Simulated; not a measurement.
# NaH/NaF: band offsets and transmission through a thin layer, part 2 of 5

Aim: the band alignment of NaH/NaF and what a thin layer of the second crystal passes. The lead is NaH rock salt(001) and the layer set into it NaF rock salt(001), on a common net of side 3.422 Å (+0.0 % and +3.0 % against typed lattice constants near PBE's). Layer spacings come from each crystal relaxed along the normal on that net, and the joins take the mean spacing. The first steps treat the bulk crystals alone. PBEsol has lattice constants of its own, so the true strain differs.

PBEsol DFT, plane waves, PAW files (the session's first sound run).

So far. Step 3 (The bulk crystal and its band edges, strain -0.0001 …): The searched edges give 3.58 eV, against 3.58 eV on the mesh.

### Step 4. Relaxing along the normal, strain 0.0297, crystal NaF rock salt(001)

System of this step: NaF. The structure is tetragonal, space group I4/mmm (No. 139). The conventional cell has a = 3.422 Å, b = 3.422 Å, c = 4.602 Å, α = 90.00°, β = 90.00°, γ = 90.00°. F has 6 Na at 2.30 to 2.42 Å nearest. Nearest to Na lie 6 F at 2.30 to 2.42 Å. Farther neighbours and most contacts between anions are not listed.

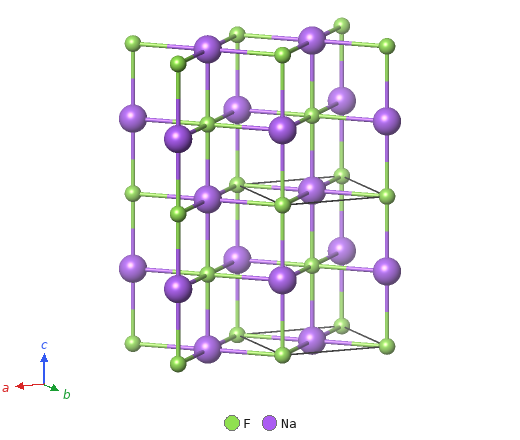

The cell of this step (fluorine green, sodium purple). 2×1×2 cells are drawn. Some periodic images of atoms are drawn too.

The crystal is held to the common net and relaxed along the normal.

input.yaml

```yaml
crystal:
  lattice:
    - [3.422, 0.0, 0.0]
    - [0.0, 3.422, 0.0]
    - [0.0, 0.0, 4.6023928327]
  atoms:
    - { symbol: F, position: [0.0, 0.0, 0.0] }
    - { symbol: Na, position: [0.5, 0.5, 0.0] }
    - { symbol: F, position: [0.5, 0.5, 0.5] }
    - { symbol: Na, position: [0.0, 0.0, 0.5] }
kpoints:
  mp_grid: { grid: [8, 8, 6] }
scf:
  occupations: { method: fixed }
  max_iter: 120
hamiltonian:
  xc: pbesol
output: {}
relax:
  f_tol: 0.01
  max_steps: 40
  cell: { fix: [a, b, angles] }
```

Launch:

```sh
> dft run input.yaml --threads 4 --pin off --max-ram 8192MiB --backend cpu --events-out ev --progress --plain --runs-dir out
```

Numbers of over 12 decimals in the logs are rounded to 6 here.

The program printed:

```text
[...]
Crystal: 4 atoms, lattice volume = 53.894 Å³
Basis set: ecut = 420 eV, 1051 PW (Γ), exchange–correlation on 48×48×64 points (8 copies of the dense FFT grid, shifted against one another)
Bands: 20, of which v1, the nominal top of the filled ones, is band 16 counted from 1 (15 counted from 0)
Symmetry: 32 space group operations
[...]
k-points: 60 of 384
[...]
SCF iter   1: F=—  HF=-4557.796054 eV  |F-HF|=—  |Δ(HF+E_count)|=         —  Δρ=1.15e-2  dr2=4.33e-2  ethr=1.77e-3  ⟨swp⟩=4.4  Hψ=4664  notcnv=0  defer=107
[...]
SCF iter   6: F=-4557.781940 eV  HF=-4557.781940 eV  |F-HF|=4.45e-9  |Δ(HF+E_count)|=   1.85e-8  Δρ=2.66e-6  dr2=8.51e-10  ethr=7.16e-11  ⟨swp⟩=2.0  Hψ=3603  notcnv=0
SCF 1 converged in 6 iterations: F = -4557.781940 eV  dr2 = 8.51e-10
[...]
relax step   1: F+E_penalty+E_count = -4557.78194050 eV  Δ(F+E_penalty+E_count) = +0.000e0 eV  max|allowed force component| = 1.379e-29 eV/Å  Δτ_max = 0.0000 Å  P = -3.085 GPa  Ω = 53.894 Å³  fix = [a, b, alpha, beta, gamma]  reactions: a -3.982, b -3.982 GPa  (6 SCF iters, dr2 threshold 1.00e-7 eV, accepted)
Crystal: 4 atoms, lattice volume = 53.718 Å³
[...]
SCF iter   1: F=—  HF=-4557.784169 eV  |F-HF|=—  |Δ(HF+E_count)|=         —  Δρ=3.60e-4  dr2=6.08e-5  ethr=1.69e-7  ⟨swp⟩=2.0  Hψ=5450  notcnv=0  defer=52
automatic band count: iteration 1 solves 19 bands in place of 20: the levels show a gap, and the empty bands left out lie too high to hold charge; the band table lists the bands solved (type scf.n_extra_bands for more)
[...]
SCF iter   2: F=—  HF=-4557.783687 eV  |F-HF|=—  |Δ(HF+E_count)|=   4.81e-4  Δρ=2.55e-4  dr2=1.53e-5  ethr=1.69e-7  ⟨swp⟩=2.0  Hψ=2179  notcnv=0  defer=55
[...]
SCF iter   4: F=-4557.783684 eV  HF=-4557.783684 eV  |F-HF|=7.34e-8  |Δ(HF+E_count)|=   3.18e-7  Δρ=3.11e-5  dr2=3.09e-7  ethr=1.25e-9  ⟨swp⟩=3.0  Hψ=4318  notcnv=0
SCF 2 converged in 4 iterations: F = -4557.783684 eV  dr2 = 3.09e-7
relax step   2: F+E_penalty+E_count = -4557.78368381 eV  Δ(F+E_penalty+E_count) = -1.743e-3 eV  max|allowed force component| = 7.494e-30 eV/Å  Δτ_max = 0.0000 Å  P = -2.921 GPa  Ω = 53.718 Å³  energy of the carried Pulay correction = +5.156e-4 eV  fix = [a, b, alpha, beta, gamma]  reactions: a -3.914, b -3.914 GPa  (4 SCF iters, dr2 threshold 4.00e-7 eV, accepted)
Crystal: 4 atoms, lattice volume = 53.255 Å³
Basis set: ecut = 420 eV, 1035 PW (Γ), exchange–correlation on 48×48×64 points (8 copies of the dense FFT grid, shifted against one another)
[...]
SCF iter   5: F=-4557.786335 eV  HF=-4557.786335 eV  |F-HF|=9.35e-10  |Δ(HF+E_count)|=   3.25e-7  Δρ=1.99e-5  dr2=1.35e-7  ethr=1.25e-9  ⟨swp⟩=2.4  Hψ=4481  notcnv=0
SCF 3 converged in 5 iterations: F = -4557.786335 eV  dr2 = 1.35e-7
relax step   3: F+E_penalty+E_count = -4557.78633486 eV  Δ(F+E_penalty+E_count) = -2.651e-3 eV  max|allowed force component| = 9.885e-30 eV/Å  Δτ_max = 0.0000 Å  P = -2.469 GPa  Ω = 53.255 Å³  energy of the carried Pulay correction = +1.878e-3 eV  fix = [a, b, alpha, beta, gamma]  reactions: a -3.734, b -3.734 GPa  (5 SCF iters, dr2 threshold 4.00e-7 eV, accepted)
[...]
relax step   4: F+E_penalty+E_count = -4557.78625550 eV  Δ(F+E_penalty+E_count) = +7.936e-5 eV  max|allowed force component| = 5.319e-30 eV/Å  Δτ_max = 0.0000 Å  P = -2.498 GPa  Ω = 53.283 Å³  energy of the carried Pulay correction = +1.794e-3 eV  fix = [a, b, alpha, beta, gamma]  reactions: a -3.745, b -3.745 GPa  (4 SCF iters, dr2 threshold 9.50e-9 eV, accepted)
[...]
relax step   5: F+E_penalty+E_count = -4557.78470733 eV  Δ(F+E_penalty+E_count) = +1.548e-3 eV  max|allowed force component| = 4.579e-30 eV/Å  Δτ_max = 0.0000 Å  P = -2.561 GPa  Ω = 53.283 Å³  fix = [a, b, alpha, beta, gamma]  reactions: a -3.784, b -3.784 GPa  stress off target by 1.14e-1 GPa on what of the cell is left free  SCF on the basis re-selected at this cell (its energy is not comparable with the rows above)  (7 SCF iters)
[...]
relax step   6: F+E_penalty+E_count = -4557.78486913 eV  Δ(F+E_penalty+E_count) = -1.618e-4 eV  max|allowed force component| = 4.955e-30 eV/Å  Δτ_max = 0.0000 Å  P = -2.513 GPa  Ω = 53.234 Å³  energy of the carried Pulay correction = +1.436e-4 eV  fix = [a, b, alpha, beta, gamma]  reactions: a -3.767, b -3.767 GPa  (4 SCF iters, dr2 threshold 3.26e-8 eV, accepted)
[...]
SCF iter   6: F=-4557.784684 eV  HF=-4557.784684 eV  |F-HF|=4.55e-12  |Δ(HF+E_count)|=  6.37e-12  Δρ=2.01e-7  dr2=7.24e-12  ethr=1.00e-12  ⟨swp⟩=4.0  Hψ=3937  notcnv=0
SCF 7 converged in 6 iterations: F = -4557.784684 eV  dr2 = 7.24e-12
relax step   7: F+E_penalty+E_count = -4557.78468386 eV  Δ(F+E_penalty+E_count) = +1.853e-4 eV  max|allowed force component| = 1.072e-29 eV/Å  Δτ_max = 0.0000 Å  P = -2.516 GPa  Ω = 53.234 Å³  fix = [a, b, alpha, beta, gamma]  reactions: a -3.768, b -3.768 GPa  stress off target by 1.16e-2 GPa on what of the cell is left free  SCF on the basis re-selected at this cell (its energy is not comparable with the rows above)  (6 SCF iters)
[...]
SCF converged after 6 iterations
Free energy (F): -4557.784684 eV
[...]
Internal energy: -4557.784684 eV  (E = F + TS)
E sigma→0 (E₀):  -4557.784684 eV
Fermi energy:    0.456313 eV
[...]
--- Stress (GPa, compression-positive) ---
       -3.767867      -0.000000       0.000000
       -0.000000      -3.767867       0.000000
        0.000000       0.000000      -0.011588
  P = ⅓ Tr σ = -2.5158 GPa (-25.158 kbar)
--- Relaxed structure (5 steps of the walk, 5 accepted, 2 SCFs on fresh bases) ---
[...]
cell:  # Å, volume = 53.2341 Å³
    - [3.422, 0, 0.0]
    - [0, 3.422, 0.0]
    - [0.0, 0.0, 4.546004]
  atoms:
    - { symbol: F, position: [0, 0, 0] }
    - { symbol: Na, position: [0.5, 0.5, 0] }
    - { symbol: F, position: [0.5, 0.5, 0.5] }
    - { symbol: Na, position: [0, 0, 0.5] }
```

The job ended after 3.7 s (4 threads of Arm Neoverse V2, shared host; peak memory 0.35 GiB).

The steps of the relaxation:

```
step  energy less that of the first step (eV)  largest force component (eV/Å)  pressure (GPa)  volume (Å³)
   1                                   0.0000                          0.0000           -3.09        53.89
   2                                  -0.0017                          0.0000           -2.92        53.72
   3                                  -0.0044                          0.0000           -2.47        53.25
   4                                  -0.0043                          0.0000           -2.50        53.28
  5*                                  -0.0028                          0.0000           -2.56        53.28
   6                                  -0.0029                          0.0000           -2.51        53.23
  7*                                  -0.0027                          0.0000           -2.52        53.23
```

Relaxation steps marked * repeat the geometry before them on a plane-wave basis chosen anew for their cell, so energy and pressure can jump there.

Forces are held to the 32 operations that the run works with; a distortion that breaks them can't arise in this run.

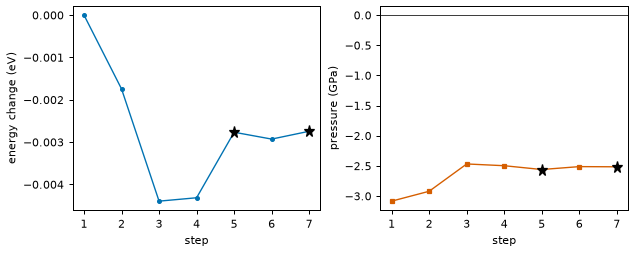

Energy and pressure along the relaxation. Stars mark steps on a basis chosen anew.

```
conventional cell, symmetrised  before  after  change
                         a (Å)   3.422  3.422  +0.0 %
                         b (Å)   3.422  3.422  +0.0 %
                         c (Å)   4.602  4.546  -1.2 %
              volume (Å³/atom)   13.47  13.31  -1.2 %
```

The relaxed structure:

```cif
data_structure
_symmetry_space_group_name_H-M 'P 1'
_symmetry_Int_Tables_number 1
_cell_length_a 3.4220
_cell_length_b 3.4220
_cell_length_c 4.5460
_cell_angle_alpha 90.000
_cell_angle_beta 90.000
_cell_angle_gamma 90.000
_cell_volume 53.23
loop_
_atom_site_label
_atom_site_type_symbol
_atom_site_fract_x
_atom_site_fract_y
_atom_site_fract_z
_atom_site_occupancy
F1 F 0.00000 0.00000 0.00000 1
Na2 Na 0.50000 0.50000 0.00000 1
F3 F 0.50000 0.50000 0.50000 1
Na4 Na 0.00000 0.00000 0.50000 1
```

This step gave:

```yaml
free_energy: -4557.7847 eV
fermi_energy: 0.4563 eV
pressure: -2.516 GPa
```

### Step 5. Band edges, strain 0.0297, crystal NaF rock salt(001)

The band edges of the next crystal.

input.yaml, as its differences from that of step 4:

```diff
@@ -4,3 +4,3 @@
     - [0.0, 3.422, 0.0]
-    - [0.0, 0.0, 4.6023928327]
+    - [0.0, 0.0, 4.5460037071]
   atoms:
@@ -12,2 +12,3 @@
   mp_grid: { grid: [8, 8, 6] }
+  band_path: { path: [VBM, CBM], npoints: 24 }
 scf:
@@ -17,6 +18,7 @@
   xc: pbesol
-output: {}
-relax:
-  f_tol: 0.01
-  max_steps: 40
-  cell: { fix: [a, b, angles] }
+output:
+  eigenvalues: true
+checkpoint:
+  write: NaF.run
+  compress: false
+  write_wavefunctions: false
```

The program printed:

```text
[...]
Crystal: 4 atoms, lattice volume = 53.234 Å³
Basis set: ecut = 420 eV, 1035 PW (Γ)
Bands: 20, of which v1, the nominal top of the filled ones, is band 16 counted from 1 (15 counted from 0)
Symmetry: 32 space group operations
[...]
k-points: 60 of 384
[...]
SCF iter   1: F=—  HF=-4557.798681 eV  |F-HF|=—  |Δ(HF+E_count)|=         —  Δρ=1.16e-2  dr2=4.36e-2  ethr=1.77e-3  ⟨swp⟩=4.3  Hψ=4662  notcnv=0  defer=102
[...]
SCF iter   6: F=-4557.784946 eV  HF=-4557.784946 eV  |F-HF|=5.58e-10  |Δ(HF+E_count)|=   5.08e-8  Δρ=2.34e-6  dr2=1.41e-9  ethr=3.13e-10  ⟨swp⟩=4.2  Hψ=3550  notcnv=0
SCF 1 converged in 6 iterations: F = -4557.784946 eV  dr2 = 1.41e-9
[...]
SCF converged after 6 iterations
Free energy (F): -4557.784946 eV
[...]
Internal energy: -4557.784946 eV  (E = F + TS)
E sigma→0 (E₀):  -4557.784946 eV
Fermi energy:    0.456152 eV
[...]
--- Band table (eV; the first three rows and the last of 60) ---
  k-point 0: bands = [... 12 lower, 0.0119, 0.4387, 0.4562, 0.4562, 6.2944, 12.9510, 13.4586, 13.5843]
  k-point 1: bands = [... 12 lower, 0.0387, 0.2724, 0.4229, 0.4229, 6.6287, 11.7876, 13.1501, 15.3907]
  k-point 2: bands = [... 12 lower, 0.1131, 0.1131, 0.3352, 0.3352, 7.5093, 10.1836, 13.7465, 16.1075]
  k-point 59: bands = [... 12 lower, -0.3432, -0.3432, -0.1436, -0.1436, 12.9476, 12.9476, 12.9476, 12.9476]
```

Wall time 1.4 s (4 threads); peak memory 0.33 GiB; 4.6 s of CPU time.

Numbers from this step:

| Property | Result |
| --- | --- |
| free energy | -4557.7849 eV |
| Fermi energy | 0.4562 eV |
| gap on the k-mesh | 5.838 eV |
| gap on path | 5.838 eV, by band count; negative where bands overlap |
| edge places on path | 0, 0 1/A along the path |

Levels at VBM (eV): -1.14, -0.44, -0.44, -0.02, 0.00, 0.00, 5.84.

The searched edges give 5.84 eV, as on the mesh.

### Step 6. T(E) of the stack, stack NaH 8 / NaF 2, barrier thickness 4.6 Å

This step: PBEsol DFT, plane waves, PAW files; ballistic transmission by layer matching, the first crystal as both leads.

System of this step: NaH (8) / NaF (2). The cell holds 20 atoms: 8 H, 10 Na and 2 F. Its edges and angles: a = 3.422 Å, b = 3.422 Å, c = 23.610 Å, α = 90.0°, β = 90.0°, γ = 90.0°. Regions: 0: NaH, 16 atoms (8 H and 8 Na); 1: NaF, 4 atoms (2 F and 2 Na). The structure's axis is c.

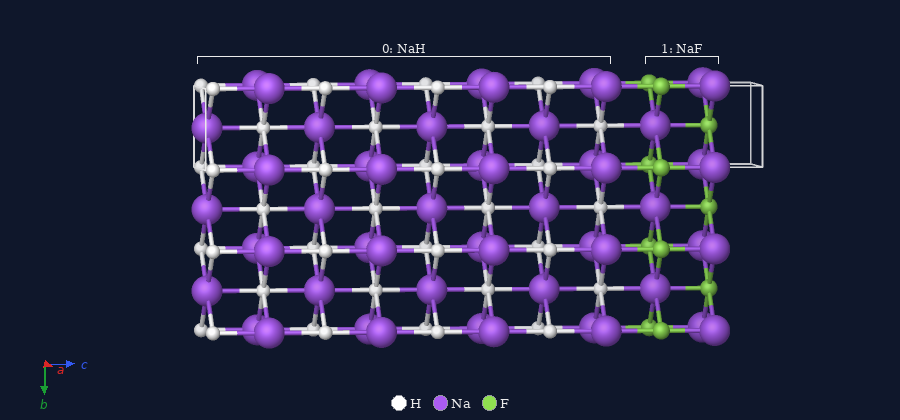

The cell of this step (hydrogen white, sodium purple, fluorine green). 1×3×1 cells are drawn. Some periodic images of atoms are drawn too.

The layer is set into the first crystal, whose middle serves as both leads. T(E) is solved over a window about the lead's gap, at the wavevectors (0, 0) and (0, 0.5).

input.yaml

```yaml
crystal:
  lattice:
    - [3.422, 0.0, 0.0]
    - [0.0, 3.422, 0.0]
    - [0.0, 0.0, 23.6100137115]
  atoms:
    - { symbol: H, position: [0.0, 0.0, 0.0] }
    - { symbol: Na, position: [0.5, 0.5, 0.0] }
    - { symbol: H, position: [0.5, 0.5, 0.1009318029] }
    - { symbol: Na, position: [0.0, 0.0, 0.1009318029] }
    - { symbol: H, position: [0.0, 0.0, 0.2018636058] }
    - { symbol: Na, position: [0.5, 0.5, 0.2018636058] }
    - { symbol: H, position: [0.5, 0.5, 0.3027954087] }
    - { symbol: Na, position: [0.0, 0.0, 0.3027954087] }
    - { symbol: H, position: [0.0, 0.0, 0.4037272116] }
    - { symbol: Na, position: [0.5, 0.5, 0.4037272116] }
    - { symbol: H, position: [0.5, 0.5, 0.5046590145] }
    - { symbol: Na, position: [0.0, 0.0, 0.5046590145] }
    - { symbol: H, position: [0.0, 0.0, 0.6055908174] }
    - { symbol: Na, position: [0.5, 0.5, 0.6055908174] }
    - { symbol: H, position: [0.5, 0.5, 0.7065226203] }
    - { symbol: Na, position: [0.0, 0.0, 0.7065226203] }
    - { symbol: F, position: [0.0, 0.0, 0.805124916] }
    - { symbol: Na, position: [0.5, 0.5, 0.805124916] }
    - { symbol: F, position: [0.5, 0.5, 0.9013977044] }
    - { symbol: Na, position: [0.0, 0.0, 0.9013977044] }
kpoints:
  mp_grid: { grid: [8, 8, 1] }
scf:
  occupations: { method: fixed }
  max_iter: 120
hamiltonian:
  xc: pbesol
output:
  eigenvalues: true
  transmission:
    leads: [[6, 8]]
    kpoints: [[0.0, 0.0], [0.0, 0.5]]
    e_range: [-1.5, 5.6]
    de: 0.09
  write_potential: true
  write_density: true
  volumetric_format: npy
```

The program printed:

```text
[...]
Crystal: 20 atoms, lattice volume = 276.475 Å³
Basis set: ecut = 420 eV, 5403 PW (Γ)
Bands: 76, of which v1, the nominal top of the filled ones, is band 56 counted from 1 (55 counted from 0)
Symmetry: 16 space group operations
[...]
k-points: 15 of 64
[...]
SCF iter   1: F=—  HF=-16493.093865 eV  |F-HF|=—  |Δ(HF+E_count)|=         —  Δρ=7.88e-3  dr2=1.32e-1  ethr=1.77e-3  ⟨swp⟩=4.9  Hψ=3535  notcnv=0  defer=254
[...]
SCF iter   6: F=-16493.043436 eV  HF=-16493.043436 eV  |F-HF|=2.39e-8  |Δ(HF+E_count)|=   7.43e-6  Δρ=6.78e-6  dr2=6.23e-8  ethr=8.93e-11  ⟨swp⟩=13.4  Hψ=6738  notcnv=0
SCF 1 converged in 6 iterations: F = -16493.043436 eV  dr2 = 6.23e-8
[...]
transmission: 11 of 60 steps passed
transmission: 19 of 60 steps passed
[...]
transmission: 60 of 60 steps passed
SCF converged after 6 iterations
Free energy (F): -16493.043436 eV
[...]
Internal energy: -16493.043436 eV  (E = F + TS)
E sigma→0 (E₀):  -16493.043436 eV
Fermi energy:    1.323208 eV
[...]
--- Band table (eV; the first three rows and the last of 15) ---
  k-point 0: bands = [... 52 lower, -0.6306, 0.0519, 0.5597, 1.0505, 5.1026, 6.2480, 6.2537, 7.5919, ... 16 higher]
  k-point 1: bands = [... 52 lower, -0.4719, 0.1608, 0.6587, 1.1037, 5.3572, 6.3503, 6.3737, 7.4380, ... 16 higher]
  k-point 2: bands = [... 52 lower, -0.0781, 0.4337, 0.8497, 1.1538, 5.9285, 6.3731, 6.4273, 6.6553, ... 16 higher]
  k-point 14: bands = [... 52 lower, 1.2728, 1.2728, 1.3232, 1.3232, 5.8000, 5.8000, 6.0211, 6.0211, ... 16 higher]
--- Transmission ---
  basis      : 101 plane waves across, 30 finite elements along
  points     : 2, as listed
  energies   : 79 from -1.500000 to 5.520000 eV about the Fermi level, 0.090000 eV apart; the leads are filled to 1.876876 eV, and channels, transmission and decay are at 1.920000 eV
  crystal 0  : H1Na1, at the sites [6, 8], period 2.3830 Å, over 19.06 Å; its Hamiltonian steps by up to 0.0 meV
    offset         : up to 0.0000 Å between an atom of the period and one for which it stands
    channels       : 0.000000e0 a spin
    conductance    : none, the energies end too early or step too widely for 300 K: set another output.transmission.e_range or a lower de, or, where they end at an eighth of basis.ecutwfc, a higher one
    slowest decay  : 0.3295 /Å at (0.0000, 0.0000)
  junction   : crystal 0 to crystal 0, 8.71 to 29.93 Å
    transmission   : 0.000000e0 a spin
[...]
```

Wall time 7.4 s (4 threads); peak memory 0.77 GiB; 28 s of CPU time.

Numbers from this step:

* free energy: -16493.0434 eV
* Fermi energy: 1.323 eV
* gap on the k-mesh: 3.754 eV
* potential step in the lower lead: 0 meV
* slowest decay in the lead, at its filling level: 0.3295 Å⁻¹

One spin. Transmission, mean over the listed wavevectors against energy, zero at the highest filled level on the SCF mesh:

```
energy (eV)  transmission, mean over the listed wavevectors
     -1.500                                          0.0274
     -0.960                                          0.0160
     -0.510                                         0.00769
      0.030                                               0
      0.480                                               0
      1.020                                               0
      1.470                                               0
      2.010                                               0
      2.460                                               0
      3.000                                               0
      3.540                                               0
      3.990                                          3.9e-4
      4.530                                         0.00107
      4.980                                           0.501
      5.520                                           0.473
```

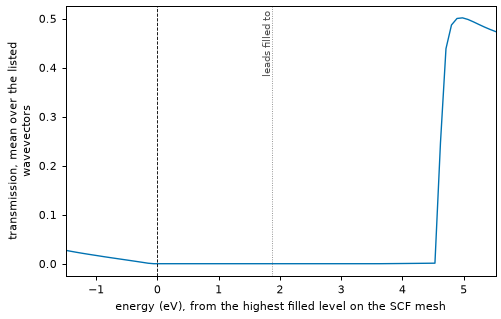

Transmission, mean over the listed wavevectors, plotted against energy.

Lower lead, k parallel (0, 0); values up to 1.5 1/Å, a degenerate pair printed once or twice; energies at which all values exceed this have no row. The Im kz of the slowest decaying states by energy, zero at the highest filled level on the SCF mesh:

```
energy (eV)  decay 1 (Å⁻¹)  decay 2 (Å⁻¹)  decay 3 (Å⁻¹)
     -1.500           1.30              -              -
     -0.960           1.27              -              -
     -0.510           1.25              -              -
      0.030          0.115           1.21              -
      0.480          0.226           1.19              -
      1.020          0.289           1.16              -
      1.470          0.316           1.13           1.48
      2.010          0.331           1.09           1.43
      2.460          0.329           1.06           1.39
      3.000          0.311           1.03           1.33
      3.540          0.272          0.992           1.28
      3.990          0.217          0.961           1.23
      4.530         0.0702          0.924           1.17
      4.980          0.893           1.12           1.44
      5.520          0.855           1.06           1.36
```

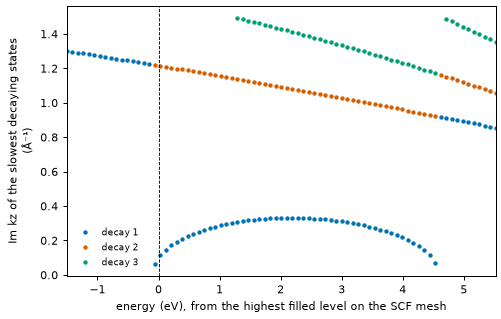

Im kz of the slowest decaying states against energy.

Lower lead, k parallel (0, 0.5); values up to 1.5 1/Å, a degenerate pair printed once or twice; energies at which all values exceed this have no row. The Im kz of the slowest decaying states by energy, zero at the highest filled level on the SCF mesh:

```
energy (eV)  decay 1 (Å⁻¹)  decay 2 (Å⁻¹)
     -1.500          0.353              -
     -0.960              -              -
     -0.510          0.321              -
      0.030          0.416              -
      0.480          0.442              -
      1.020          0.444              -
      1.470          0.428              -
      2.010          0.392              -
      2.460          0.345              -
      3.000          0.262              -
      3.540         0.0958           1.47
      3.990           1.43              -
      4.530           1.39              -
      4.980           1.35              -
      5.520           1.31              -
```

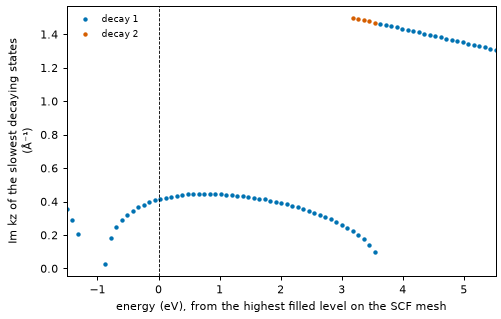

Im kz of the slowest decaying states, plotted against energy.

At the listed wavevectors the lead's channels close after -0.15 eV and open again at +3.63 eV (grid energies). At +3.83 eV, 0.2 eV over the upper of these grid energies, the mean transmission is 2.2e-4, and at -0.35 eV it is 0.0048.

(Part 2 of 5 ends here.)

[Logs are printed without paths, hosts, clocks, repeated set-up lines and the standing remarks that a program may print on its own settings, such as how far it seeks lower states.]

[Hosts, paths, dates, database ids (printed as entryN), source tags and the programs' standing remarks are cut or masked in the printed files.]
